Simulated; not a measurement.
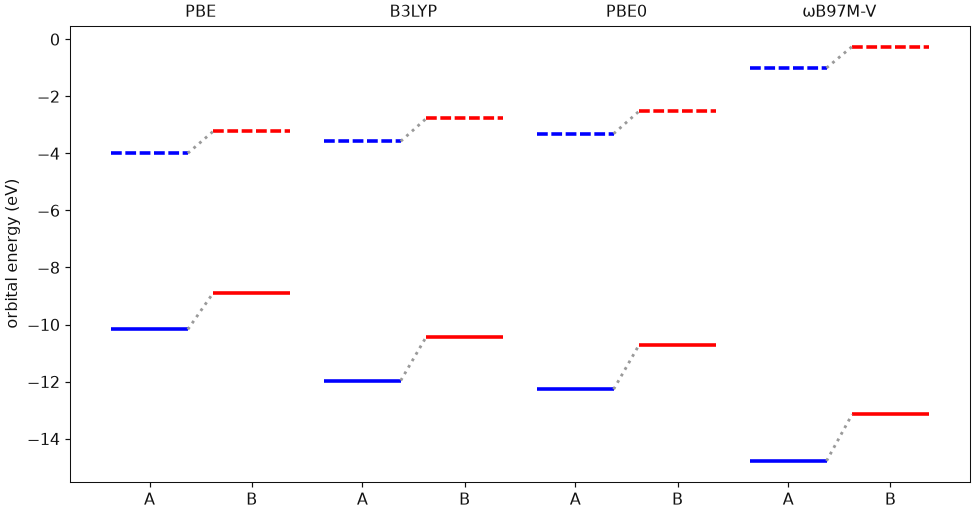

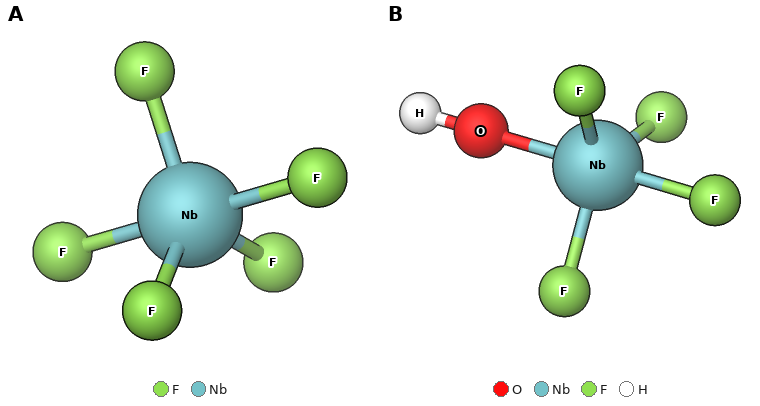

One change: A, NbF₅ (SMILES [F][Nb]([F])([F])([F])[F]), becomes B, NbHOF₄ (SMILES [OH][Nb]([F])([F])([F])[F]). F on Nb is replaced by OH. HOMO (solid) and LUMO (dashed) computed in def2-TZVPP at PBE0-D4/def2-TZVP geometries, both minima by their frequencies, gas phase.

What does the change do to HOMO and LUMO?

PBE: the HOMO rises by 1.29 eV, the LUMO rises by 0.77 eV, and the separation goes from 6.18 to 5.66 eV. B3LYP: the HOMO rises by 1.54 eV, the LUMO rises by 0.80 eV, and the separation goes from 8.39 to 7.65 eV. PBE0: the HOMO rises by 1.56 eV, the LUMO rises by 0.79 eV, and the separation goes from 8.96 to 8.19 eV. ωB97M-V: the HOMO rises by 1.63 eV, the LUMO rises by 0.75 eV, and the separation goes from 13.77 to 12.89 eV.

Do the functionals agree on the effect?

They agree on the direction for both levels; the HOMO shift lies between 1.29 and 1.63 eV and the LUMO shift between 0.75 and 0.80 eV, while the separations themselves differ by up to 7.6 eV between functionals.

Caveats: core potentials past krypton.
